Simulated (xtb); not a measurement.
# Run report: C₂H₃BrOS, geometry relaxation (part 1 of 4)

C₂H₃BrOS, computed with GFN1-xTB (xtb 6.7.1).

The geometry comes from this level: GFN2-xTB.

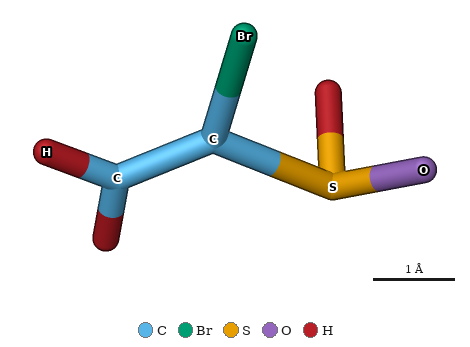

Fig. 1: The structure as given in the input (stick view, seen at a tilt). Bond lengths as drawn: Br–C 1.89 Å, C–C 1.32 Å, C–H 1.08 Å, C–S 1.85 Å, H–S 1.42 Å and O–S 1.45 Å.

Input file (start.xyz):
```
8

C      0.72607000     1.15179000     0.39346000
C      0.21796000    -0.05874000     0.27344000
Br     0.89781000    -1.59817000     1.13023000
S     -1.30421000    -0.38545000    -0.72559000
O     -1.92821000    -1.56832000    -0.16137000
H      1.60426000     1.35838000     0.98155000
H      0.26733000     1.98196000    -0.11627000
H     -0.48100000    -0.88146000    -1.77546000
```

Machine: 1 thread of Intel Xeon (Granite Rapids), 64 GiB of memory available, shared host.

Command:
```bash
xtb start.xyz --gfn 1 --ohess vtight | tee run.log
```

The program's output:
```
* xtb version 6.7.1
   ID    Z sym.   atoms
    1    6 C      1, 2
    2   35 Br     3
    3   16 S      4
    4    8 O      5
    5    1 H      6-8

           -------------------------------------------------
          |                Calculation Setup                |
           -------------------------------------------------

          program call               : xtb start.xyz --gfn 1 --ohess vtight
          coordinate file            : start.xyz
          omp threads                :                     1

           -------------------------------------------------
          |                 G F N 1 - x T B                 |
           -------------------------------------------------

      * Hamiltonian:
        H0-scaling (s, p, d)           1.850000    2.250000    2.000000
        zeta-weighting                 0.000000
      * Dispersion:
        s8                             2.400000
        a1                             0.630000
        a2                             5.000000
        s9                             0.000000
      * Repulsion:
        kExp                           1.500000
        rExp                           1.000000
      * Coulomb:
        alpha                          2.000000
        third order                    atomic
        anisotropic                    false
      * Halogen bond correction:
        rad-scale                      1.300000
        damping                        0.440000

          ...................................................
          :                      SETUP                      :
          :.................................................:
          :  # basis functions                  38          :
          :  # atomic orbitals                  36          :
          :  # shells                           18          :
          :  # electrons                        30          :
          :  # halogen bonds                     2          :
          :  max. iterations                   250          :
          :  Hamiltonian                  GFN1-xTB          :
          :  restarted?                      false          :
          :  GBSA solvation                  false          :
          :  PC potential                    false          :
          :  electronic temp.          300.0000000     K    :
          :  accuracy                    1.0000000          :
          :  -> integral cutoff          0.2500000E+02      :
          :  -> integral neglect         0.1000000E-07      :
          :  -> SCF convergence          0.1000000E-05 Eh   :
          :  -> wf. convergence          0.2000000E-04 e    :
          :  Broyden damping             0.4000000          :
          :  net charge                          0          :
          :  unpaired electrons                  0          :
          ...................................................

 iter      E             dE          RMSdq      gap      omega  full diag
   1    -18.1077018 -0.181077E+02  0.742E+00    4.58       0.0  T
   2    -18.1424057 -0.347039E-01  0.444E+00    3.85       1.0  T
   3    -18.1219401  0.204656E-01  0.236E+00    4.52       1.0  T
   4    -18.1559445 -0.340045E-01  0.387E-01    4.23       1.0  T
   5    -18.1574352 -0.149065E-02  0.953E-02    4.25       1.0  T
   6    -18.1574963 -0.611010E-04  0.280E-02    4.25       1.3  T
   7    -18.1574998 -0.348404E-05  0.663E-03    4.24       5.3  T
   8    -18.1574999 -0.150290E-06  0.222E-03    4.24      16.0  T
   9    -18.1574999 -0.884312E-08  0.794E-04    4.24      44.5  T
  10    -18.1574999 -0.154912E-08  0.713E-05    4.24     495.7  T
  11    -18.1574999 -0.273133E-10  0.538E-06    4.24    6570.4  T

   *** convergence criteria satisfied after 11 iterations ***

         #    Occupation            Energy/Eh            Energy/eV
      -------------------------------------------------------------
         1        2.0000           -0.9682969             -26.3487
       ...           ...                  ...                  ...
         9        2.0000           -0.5478988             -14.9091
        10        2.0000           -0.5215790             -14.1929
        11        2.0000           -0.5054965             -13.7553
        12        2.0000           -0.4752414             -12.9320
        13        2.0000           -0.4616200             -12.5613
        14        2.0000           -0.4476342             -12.1807
        15        2.0000           -0.4426053             -12.0439 (HOMO)
        16                         -0.2866574              -7.8003 (LUMO)
        17                         -0.2608509              -7.0981
        18                         -0.2269869              -6.1766
        19                         -0.2194092              -5.9704
        20                         -0.1545599              -4.2058
       ...                                ...                  ...
        36                          0.8828260              24.0229
      -------------------------------------------------------------
                  HL-Gap            0.1559479 Eh            4.2436 eV
             Fermi-level           -0.3646314 Eh           -9.9221 eV

 SCC (total)                   0 d,  0 h,  0 min,  0.007 sec
 SCC setup                      ...        0 min,  0.000 sec (  1.074%)
 Dispersion                     ...        0 min,  0.000 sec (  0.265%)
 classical contributions        ...        0 min,  0.000 sec (  0.167%)
 integral evaluation            ...        0 min,  0.001 sec ( 22.226%)
 iterations                     ...        0 min,  0.002 sec ( 30.976%)
 molecular gradient             ...        0 min,  0.003 sec ( 43.501%)
 printout                       ...        0 min,  0.000 sec (  1.653%)

         :::::::::::::::::::::::::::::::::::::::::::::::::::::
         ::                     SUMMARY                     ::
         :::::::::::::::::::::::::::::::::::::::::::::::::::::
         :: total energy             -18.026058678882 Eh    ::
         :: gradient norm              0.064914399227 Eh/a0 ::
         :: HOMO-LUMO gap              4.243557005261 eV    ::
         ::.................................................::
         :: SCC energy               -18.157499922955 Eh    ::
         :: -> electrostatic           0.047123786549 Eh    ::
         :: repulsion energy           0.134857122112 Eh    ::
         :: dispersion energy         -0.003415560488 Eh    ::
         :: halogen bond corr.        -0.000000317551 Eh    ::
         :: add. restraining           0.000000000000 Eh    ::
         :: total charge               0.000000000000 e     ::
         :::::::::::::::::::::::::::::::::::::::::::::::::::::

      -----------------------------------------------------------
     |                   =====================                   |
     |                        A N C O P T                        |
     |                   =====================                   |
     |               Approximate Normal Coordinate               |
     |                Rational Function Optimizer                |
      -----------------------------------------------------------
      -----------------------------------------------------------
     |                   =====================                   |
     |                        A N C O P T                        |
     |                   =====================                   |
     |               Approximate Normal Coordinate               |
     |                Rational Function Optimizer                |
      -----------------------------------------------------------

          ...................................................
          :                      SETUP                      :
          :.................................................:
          :   optimization level         verytight          :
          :   max. optcycles                   200          :
          :   ANC micro-cycles                  20          :
          :   degrees of freedom                18          :
          :.................................................:
          :   RF solver                   davidson          :
          :   write xtbopt.log                true          :
          :   linear?                        false          :
          :   energy convergence         0.1000000E-06 Eh   :
          :   grad. convergence          0.2000000E-03 Eh/α :
          :   maxmium RF displ.          1.0000000          :
          :   Hlow (freq-cutoff)         0.1000000E-01      :
          :   Hmax (freq-cutoff)         5.0000000          :
          :   S6 in model hess.         20.0000000          :
          ...................................................

generating ANC from exact Hessian ...
Using Lindh-Hessian (1995)
 Shifting diagonal of input Hessian by    4.2649910704216703E-003
 Lowest  eigenvalues of input Hessian
    0.000000    0.000000    0.000000    0.000000    0.000000    0.000000
    0.010000    0.013107    0.015348    0.020438    0.028132    0.038848
    0.069939    0.089985    0.144075    0.179762    0.208365    0.333849
 Highest eigenvalues
    0.609719    0.654465    0.872554    1.353810    1.836305    2.555602

........................................................................
.............................. CYCLE    1 ..............................
........................................................................

 iter      E             dE          RMSdq      gap      omega  full diag
   1    -18.1574999 -0.181575E+02  0.262E-06    4.24       0.0  T
   2    -18.1574999  0.000000E+00  0.164E-06    4.24   21588.4  T
   3    -18.1574999 -0.746070E-13  0.537E-07    4.24   65898.8  T
     SCC iter.                  ...        0 min,  0.001 sec
     gradient                   ...        0 min,  0.002 sec
 * total energy  :   -18.0260587 Eh     change       -0.1563194E-12 Eh
   gradient norm :     0.0649145 Eh/α   predicted     0.0000000E+00 (-100.00%)
   displ. norm   :     0.1398719 α      lambda       -0.3565775E-02
   maximum displ.:     0.0566978 α      in ANC's #3, #4, #9, ...

........................................................................
.............................. CYCLE    2 ..............................
........................................................................

 iter      E             dE          RMSdq      gap      omega  full diag
   1    -18.1580472 -0.181580E+02  0.175E-01    4.19       0.0  T
   2    -18.1582914 -0.244175E-03  0.524E-02    4.17       1.0  T
   3    -18.1583038 -0.124374E-04  0.186E-02    4.19       1.9  T
   4    -18.1583076 -0.377032E-05  0.117E-02    4.18       3.0  T
   5    -18.1583079 -0.283054E-06  0.404E-03    4.18       8.8  T
   6    -18.1583080 -0.167977E-06  0.140E-03    4.18      25.3  T
   7    -18.1583080 -0.612180E-08  0.207E-04    4.18     171.1  T
   8    -18.1583080 -0.345150E-09  0.269E-05    4.18    1313.0  T
   9    -18.1583080 -0.203570E-11  0.361E-06    4.18    9793.9  T
     SCC iter.                  ...        0 min,  0.001 sec
     gradient                   ...        0 min,  0.002 sec
 * total energy  :   -18.0283917 Eh     change       -0.2333001E-02 Eh
   gradient norm :     0.0344978 Eh/α   predicted    -0.1817768E-02 ( -22.08%)
   displ. norm   :     0.1942579 α      lambda       -0.2936663E-02
   maximum displ.:     0.1341404 α      in ANC's #5, #9, #3, ...

........................................................................
.............................. CYCLE    3 ..............................
........................................................................

 iter      E             dE          RMSdq      gap      omega  full diag
   1    -18.1582913 -0.181583E+02  0.208E-01    4.17       0.0  T
   2    -18.1585847 -0.293406E-03  0.940E-02    4.17       1.0  T
   3    -18.1586214 -0.367517E-04  0.310E-02    4.18       1.1  T
   4    -18.1586355 -0.140212E-04  0.240E-02    4.17       1.5  T
   5    -18.1586391 -0.367689E-05  0.820E-03    4.17       4.3  T
   6    -18.1586393 -0.144449E-06  0.185E-03    4.18      19.1  T
   7    -18.1586393 -0.786375E-08  0.424E-04    4.17      83.4  T
   8    -18.1586393 -0.186891E-08  0.970E-05    4.18     364.6  T
   9    -18.1586393 -0.211884E-10  0.394E-06    4.18    8978.8  T
     SCC iter.                  ...        0 min,  0.001 sec
     gradient                   ...        0 min,  0.003 sec
 * total energy  :   -18.0288219 Eh     change       -0.4302429E-03 Eh
   gradient norm :     0.0142702 Eh/α   predicted    -0.1523742E-02 ( 254.16%)
   displ. norm   :     0.1094838 α      lambda       -0.1112363E-02
   maximum displ.:     0.0928665 α      in ANC's #5, #9, #6, ...

........................................................................
.............................. CYCLE    4 ..............................
........................................................................

 iter      E             dE          RMSdq      gap      omega  full diag
   1    -18.1587880 -0.181588E+02  0.617E-02    4.16       0.0  T
   2    -18.1588100 -0.220032E-04  0.300E-02    4.16       1.2  T
   3    -18.1588143 -0.428988E-05  0.104E-02    4.16       3.4  T
   4    -18.1588157 -0.139956E-05  0.649E-03    4.16       5.5  T
   5    -18.1588160 -0.306647E-06  0.202E-03    4.16      17.5  T
   6    -18.1588160 -0.745459E-08  0.435E-04    4.16      81.4  T
   7    -18.1588160 -0.454257E-09  0.100E-04    4.16     351.9  T
   8    -18.1588160 -0.390585E-10  0.425E-05    4.16     831.6  T
     SCC iter.                  ...        0 min,  0.001 sec
     gradient                   ...        0 min,  0.002 sec
 * total energy  :   -18.0293502 Eh     change       -0.5282682E-03 Eh
   gradient norm :     0.0031223 Eh/α   predicted    -0.5628489E-03 (   6.55%)
   displ. norm   :     0.0382122 α      lambda       -0.4326444E-04
   maximum displ.:     0.0264077 α      in ANC's #3, #2, #5, ...

........................................................................
.............................. CYCLE    5 ..............................
........................................................................

 iter      E             dE          RMSdq      gap      omega  full diag
   1    -18.1585414 -0.181585E+02  0.674E-03    4.15       0.0  T
   2    -18.1585416 -0.169582E-06  0.298E-03    4.15      11.9  T
   3    -18.1585416 -0.428810E-07  0.201E-03    4.15      17.6  T
   4    -18.1585417 -0.308315E-07  0.550E-04    4.15      64.3  T
   5    -18.1585417 -0.137096E-08  0.214E-04    4.15     165.3  T
   6    -18.1585417 -0.864020E-10  0.625E-05    4.15     565.9  T
   7    -18.1585417 -0.235829E-10  0.226E-05    4.15    1563.0  T
     SCC iter.                  ...        0 min,  0.001 sec
     gradient                   ...        0 min,  0.002 sec
 * total energy  :   -18.0293536 Eh     change       -0.3405682E-05 Eh
   gradient norm :     0.0023022 Eh/α   predicted    -0.2166415E-04 ( 536.12%)
   displ. norm   :     0.0191648 α      lambda       -0.2210364E-04
   maximum displ.:     0.0143571 α      in ANC's #3, #2, #7, ...

........................................................................
.............................. CYCLE    6 ..............................
........................................................................
```

Timing: the xtb run behind this (8 atoms in its input) needed 0.42 s on one thread of Intel Xeon 6975P-C (Granite Rapids). The machine was shared with other jobs.
